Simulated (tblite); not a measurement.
Geometry relaxation of C4H4F4O2 (part 1 of 2)

- system: C4H4F4O2
- method: GFN2-xTB geometry optimisation, gas phase (tblite 0.8.0)

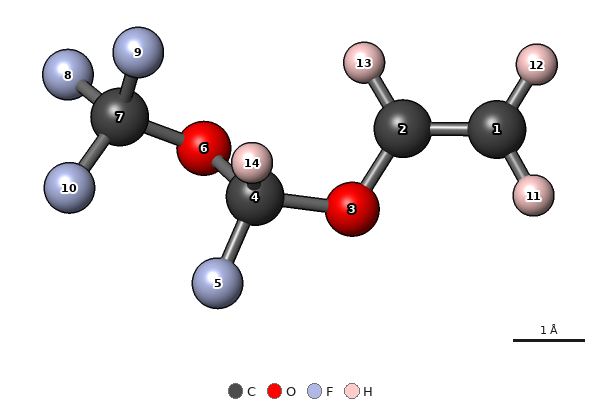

Figure 1. The starting structure (ball-and-stick view, seen at a tilt; atoms are numbered from 1 in the order of the input).

**Summary**

| quantity | value |
| --- | --- |
| outcome | converged |
| total energy | −1024.7035 eV |
| hardware | 1 CPU thread, shared host |
| wall time | 0.83 s |
| peak memory | 0.18 GiB |

**The input**
```
{"job": {"kind": "relax", "xc": "GFN2-xTB", "basis": "xTB"}, "charge": 0, "multiplicity": 1}
C      2.953900     0.140300     0.461600
C      1.617600     0.267000     0.333900
O      1.005300     0.124000    -0.861800
C     -0.366400    -0.287700    -0.757800
F     -0.778200    -0.571500    -2.006600
O     -1.196200     0.733400    -0.267100
C     -2.399800     0.166000     0.139500
F     -3.227700     1.146600     0.551100
F     -2.178600    -0.668400     1.187200
F     -2.992000    -0.524600    -0.848400
H      3.562100    -0.080900    -0.402100
H      3.431700     0.270900     1.422700
H      0.976400     0.508200     1.191500
H     -0.408900    -1.223800    -0.166000
```

The first line tells a small driver script what to run in tblite; the rest is the geometry in Å.

Command:
```bash
OMP_NUM_THREADS=1 python <driver script> task.json out
```

**Output**
```
step      E/eV     max force
  0   -1024.32330    2.688
  1   -1024.54424    1.644
  2   -1024.58133    1.018
  3   -1024.60179    0.325
  4   -1024.61268    0.283
  5   -1024.62215    0.282
  6   -1024.62882    0.258
  7   -1024.63489    0.225
  8   -1024.64001    0.218
  9   -1024.64394    0.197
 10   -1024.64700    0.145
 11   -1024.64993    0.165
 12   -1024.65298    0.152
 13   -1024.65585    0.156
 14   -1024.65795    0.108
 15   -1024.65922    0.082
 16   -1024.65997    0.059
 17   -1024.66044    0.066
 18   -1024.66077    0.057
 19   -1024.66102    0.037
 20   -1024.66126    0.052
 21   -1024.66155    0.062
 22   -1024.66194    0.061
 23   -1024.66247    0.064
 24   -1024.66312    0.070
 25   -1024.66390    0.085
 26   -1024.66484    0.091
 27   -1024.66602    0.098
 28   -1024.66758    0.100
 29   -1024.66960    0.116
 30   -1024.67186    0.118
 31   -1024.67368    0.100
 32   -1024.67497    0.113
 33   -1024.67636    0.115
 34   -1024.67787    0.106
 35   -1024.67910    0.089
 36   -1024.67967    0.151
 37   -1024.68059    0.075
 38   -1024.68134    0.075
 39   -1024.68257    0.083
 40   -1024.68371    0.077
 41   -1024.68509    0.077
 42   -1024.68623    0.082
 43   -1024.68717    0.080
 44   -1024.68796    0.066
 45   -1024.68865    0.059
 46   -1024.68916    0.071
 47   -1024.68967    0.091
 48   -1024.69013    0.049
 49   -1024.69064    0.044
 50   -1024.69083    0.044
 51   -1024.69110    0.033
 52   -1024.69127    0.040
 53   -1024.69146    0.039
 54   -1024.69163    0.037
 55   -1024.69180    0.038
 56   -1024.69198    0.034
 57   -1024.69216    0.037
 58   -1024.69237    0.043
 59   -1024.69264    0.048
 60   -1024.69312    0.074
 61   -1024.69390    0.105
 62   -1024.69541    0.133
 63   -1024.69669    0.115
 64   -1024.69698    0.182
 65   -1024.69533    0.220
 66   -1024.69886    0.059
 67   -1024.69913    0.051
 68   -1024.69956    0.031
 69   -1024.69970    0.029
 70   -1024.69979    0.041
 71   -1024.69993    0.029
 72   -1024.70007    0.033
 73   -1024.70021    0.034
 74   -1024.70039    0.046
 75   -1024.70063    0.063
 76   -1024.70089    0.068
 77   -1024.70117    0.062
 78   -1024.70152    0.066
 79   -1024.70204    0.073
 80   -1024.70274    0.064
 81   -1024.70316    0.045
 82   -1024.70331    0.033
 83   -1024.70339    0.023
 84   -1024.70342    0.019
 85   -1024.70347    0.014
 86   -1024.70349    0.013
 87   -1024.70351    0.010
 88   -1024.70351    0.009
```

**Trajectory as extended XYZ (Å, eV, eV/Å), 16 of the 89 frames kept, from step=0 to step=88**
```
14
Properties=species:S:1:pos:R:3:forces:R:3 step=0 energy=-1024.32330
C     2.9539    0.1403    0.4616   -1.4060   0.1390  -0.0970
C     1.6176    0.2670    0.3339    1.8980   0.0080   1.3650
O     1.0053    0.1240   -0.8618   -2.6120  -0.4160  -0.4810
C    -0.3664   -0.2877   -0.7578    2.0620   0.4780  -0.6990
F    -0.7782   -0.5715   -2.0066    0.3010  -0.0710  -0.0040
O    -1.1962    0.7334   -0.2671   -1.2010  -1.2280   0.6390
C    -2.3998    0.1660    0.1395    0.6840   1.1440  -0.1290
F    -3.2277    1.1466    0.5511    0.7600  -1.0740  -0.4060
F    -2.1786   -0.6684    1.1872   -0.4910   0.4530  -0.7400
F    -2.9920   -0.5246   -0.8484    0.1870   0.4140   1.0300
H     3.5621   -0.0809   -0.4021   -0.0790   0.0340   0.1820
H     3.4317    0.2709    1.4227   -0.1520   0.0280  -0.3170
H     0.9764    0.5082    1.1915    0.2370  -0.1180  -0.3530
H    -0.4089   -1.2238   -0.1660   -0.1860   0.2100   0.0100
14
Properties=species:S:1:pos:R:3:forces:R:3 step=6 energy=-1024.62882
C     2.9280    0.1432    0.4503    0.1520  -0.0220   0.0040
C     1.6214    0.2622    0.3542   -0.1100   0.0920   0.0890
O     0.9471    0.1533   -0.8525   -0.0330  -0.0490  -0.0780
C    -0.3202   -0.2989   -0.7774    0.1100   0.0720  -0.0180
F    -0.7290   -0.5788   -2.0272    0.1140  -0.0320  -0.0470
O    -1.1941    0.6934   -0.2486   -0.2350  -0.1050   0.0100
C    -2.3664    0.1870    0.1375   -0.1160  -0.0210   0.0660
F    -3.1918    1.1339    0.5373    0.1590   0.1720   0.0010
F    -2.2207   -0.6642    1.1727    0.0110  -0.0090   0.0990
F    -3.0023   -0.5146   -0.7992    0.0170   0.0080  -0.0740
H     3.5521   -0.0795   -0.3948   -0.0570   0.0100  -0.0800
H     3.4165    0.2772    1.3975   -0.0370   0.0210   0.0010
H     0.9868    0.5017    1.1955   -0.0280  -0.0290   0.0980
H    -0.4281   -1.2162   -0.1673    0.0530  -0.1080  -0.0710
14
Properties=species:S:1:pos:R:3:forces:R:3 step=12 energy=-1024.65298
C     2.9218    0.1484    0.4473    0.0750   0.0380   0.0400
C     1.6145    0.2803    0.3725   -0.1010  -0.0770   0.0670
O     0.9459    0.1688   -0.8354   -0.0060   0.0200  -0.0920
C    -0.3095   -0.3137   -0.7879    0.0710   0.0150  -0.0300
F    -0.6735   -0.5882   -2.0532   -0.0310   0.0070  -0.0470
O    -1.2059    0.6540   -0.2609    0.0790  -0.0010   0.0070
C    -2.3794    0.1789    0.1490    0.0530   0.0770  -0.0300
F    -3.1422    1.1825    0.5411   -0.0430  -0.0590  -0.0180
F    -2.2527   -0.6587    1.1976   -0.0160   0.0290  -0.0390
F    -3.0292   -0.5099   -0.7870   -0.1250   0.0190   0.0840
H     3.5204   -0.0708   -0.4193   -0.0390   0.0490   0.0400
H     3.4120    0.2853    1.3922    0.0780  -0.0110  -0.0270
H     0.9830    0.4894    1.2261    0.0030   0.0230   0.0130
H    -0.4059   -1.2469   -0.2043    0.0040  -0.1270   0.0320
14
Properties=species:S:1:pos:R:3:forces:R:3 step=18 energy=-1024.66077
C     2.9185    0.1596    0.4557    0.0000  -0.0030   0.0000
C     1.6078    0.2735    0.3879    0.0150   0.0080   0.0030
O     0.9509    0.1694   -0.8319   -0.0120  -0.0350   0.0430
C    -0.2984   -0.3298   -0.7984   -0.0390  -0.0020   0.0100
F    -0.6599   -0.5898   -2.0683    0.0020  -0.0030  -0.0070
O    -1.2016    0.6333   -0.2681    0.0170   0.0030  -0.0190
C    -2.3822    0.1838    0.1493    0.0180  -0.0030  -0.0040
F    -3.1294    1.2005    0.5389    0.0270  -0.0020   0.0060
F    -2.2613   -0.6486    1.2023   -0.0050   0.0020  -0.0020
F    -3.0661   -0.4986   -0.7678   -0.0010   0.0070   0.0040
H     3.4995   -0.0507   -0.4238    0.0140   0.0330   0.0050
H     3.4338    0.2865    1.3884    0.0000   0.0100  -0.0040
H     0.9761    0.4868    1.2406   -0.0170  -0.0260  -0.0270
H    -0.3884   -1.2762   -0.2270   -0.0190   0.0120  -0.0090
14
Properties=species:S:1:pos:R:3:forces:R:3 step=23 energy=-1024.66247
C     2.9191    0.1649    0.4588   -0.0130   0.0420  -0.0040
C     1.6068    0.2673    0.3934    0.0000  -0.0350  -0.0210
O     0.9508    0.1520   -0.8252    0.0390  -0.0040  -0.0510
C    -0.3032   -0.3367   -0.7999    0.0510  -0.0300  -0.0180
F    -0.6551   -0.5913   -2.0747   -0.0070  -0.0020   0.0150
O    -1.1990    0.6301   -0.2750   -0.0160  -0.0060   0.0000
C    -2.3786    0.1858    0.1493   -0.0230   0.0180   0.0050
F    -3.1137    1.2093    0.5415   -0.0200   0.0290   0.0370
F    -2.2598   -0.6470    1.2021    0.0170   0.0080  -0.0060
F    -3.0760   -0.4909   -0.7617    0.0240   0.0000  -0.0160
H     3.5034   -0.0265   -0.4229   -0.0160  -0.0010  -0.0100
H     3.4419    0.2940    1.3866   -0.0310   0.0230   0.0290
H     0.9640    0.4731    1.2389    0.0290  -0.0330   0.0350
H    -0.4013   -1.2844   -0.2334   -0.0330  -0.0080   0.0040
14
Properties=species:S:1:pos:R:3:forces:R:3 step=29 energy=-1024.66960
C     2.9190    0.2175    0.4672   -0.0080  -0.0550  -0.0140
C     1.6031    0.2172    0.3980   -0.0220   0.0080   0.0220
O     0.9653    0.0629   -0.8248   -0.0840  -0.0100   0.0040
C    -0.3080   -0.3747   -0.8154   -0.0670   0.0630   0.0120
F    -0.6494   -0.6075   -2.0955   -0.0140  -0.0240  -0.0260
O    -1.1839    0.6240   -0.3009    0.0370   0.0610   0.0260
C    -2.3654    0.2104    0.1522    0.0740  -0.0040  -0.0040
F    -3.0663    1.2477    0.5760    0.0430  -0.0730  -0.0790
F    -2.2384   -0.6332    1.1956   -0.0080   0.0040   0.0180
F    -3.0923   -0.4494   -0.7493   -0.0280   0.0670   0.0320
H     3.5088    0.0725   -0.4194    0.0310   0.0120   0.0060
H     3.4304    0.3520    1.4013   -0.0460   0.0550  -0.0170
H     0.9500    0.3744    1.2457   -0.0060  -0.0530   0.0130
H    -0.4738   -1.3143   -0.2529    0.0980  -0.0500   0.0060
14
Properties=species:S:1:pos:R:3:forces:R:3 step=35 energy=-1024.67910
C     2.8972    0.2800    0.4723   -0.0520   0.0340   0.0090
C     1.5872    0.1383    0.4065    0.0730  -0.0130  -0.0230
O     0.9715   -0.0593   -0.8205    0.0090   0.0260   0.0090
C    -0.3211   -0.4317   -0.8367    0.0160  -0.0280  -0.0070
F    -0.6451   -0.6390   -2.1270   -0.0490  -0.0030   0.0030
O    -1.1477    0.6100   -0.3322    0.0240  -0.0770   0.0380
C    -2.3294    0.2475    0.1582   -0.0270   0.0100   0.0050
F    -2.9703    1.3101    0.6058    0.0210   0.0670   0.0170
F    -2.2094   -0.6071    1.1938   -0.0020   0.0020  -0.0150
F    -3.1249   -0.3620   -0.7198    0.0280  -0.0420  -0.0230
H     3.5105    0.2305   -0.4100   -0.0560   0.0100   0.0270
H     3.3791    0.4709    1.4114    0.0020  -0.0260   0.0200
H     0.9349    0.1878    1.2697   -0.0130  -0.0230  -0.0830
H    -0.5333   -1.3766   -0.2936    0.0260   0.0630   0.0240
14
Properties=species:S:1:pos:R:3:forces:R:3 step=41 energy=-1024.68509
C     2.8815    0.3138    0.4799   -0.0260  -0.0240  -0.0160
C     1.5837    0.0992    0.3942   -0.0430   0.0380  -0.0190
O     0.9770   -0.0964   -0.8387    0.0530  -0.0230  -0.0510
C    -0.3218   -0.4533   -0.8443    0.0580   0.0060   0.0260
F    -0.6757   -0.6563   -2.1276    0.0290  -0.0120   0.0680
O    -1.1192    0.5993   -0.3233   -0.0300   0.0180  -0.0380
C    -2.3111    0.2637    0.1613    0.0190  -0.0050   0.0250
F    -2.9204    1.3450    0.6118   -0.0130  -0.0400  -0.0230
F    -2.2062   -0.5968    1.1931   -0.0400   0.0060   0.0470
F    -3.1173   -0.3340   -0.7159    0.0290   0.0590   0.0070
H     3.5001    0.3010   -0.3991   -0.0080   0.0600   0.0140
H     3.3464    0.5108    1.4277   -0.0270  -0.0620  -0.0270
H     0.9165    0.0910    1.2456    0.0030   0.0060   0.0040
H    -0.5342   -1.3875   -0.2870   -0.0030  -0.0280  -0.0180
14
Properties=species:S:1:pos:R:3:forces:R:3 step=47 energy=-1024.68967
C     2.8564    0.3523    0.4833   -0.0570  -0.0160  -0.0250
C     1.5734    0.0655    0.3814    0.0830  -0.0180   0.0330
O     0.9913   -0.1538   -0.8569   -0.0640   0.0250   0.0010
C    -0.3136   -0.4864   -0.8516   -0.0470   0.0060  -0.0030
F    -0.6812   -0.6873   -2.1289   -0.0050  -0.0040  -0.0230
O    -1.0895    0.5826   -0.3249   -0.0110   0.0150   0.0310
C    -2.2878    0.2839    0.1712    0.0000   0.0150  -0.0280
F    -2.8656    1.3829    0.6219    0.0390  -0.0100  -0.0210
F    -2.2131   -0.5759    1.2063    0.0180   0.0090  -0.0320
F    -3.1153   -0.2820   -0.7067    0.0090  -0.0140   0.0090
H     3.4808    0.4150   -0.3891   -0.0230   0.0250   0.0000
H     3.3058    0.5333    1.4399   -0.0120  -0.0180   0.0250
H     0.9012   -0.0144    1.2265    0.0510   0.0180   0.0010
H    -0.5435   -1.4161   -0.2946    0.0190  -0.0340   0.0330
```

Hardware used: one thread of Arm Neoverse N1. The machine was shared with other jobs.
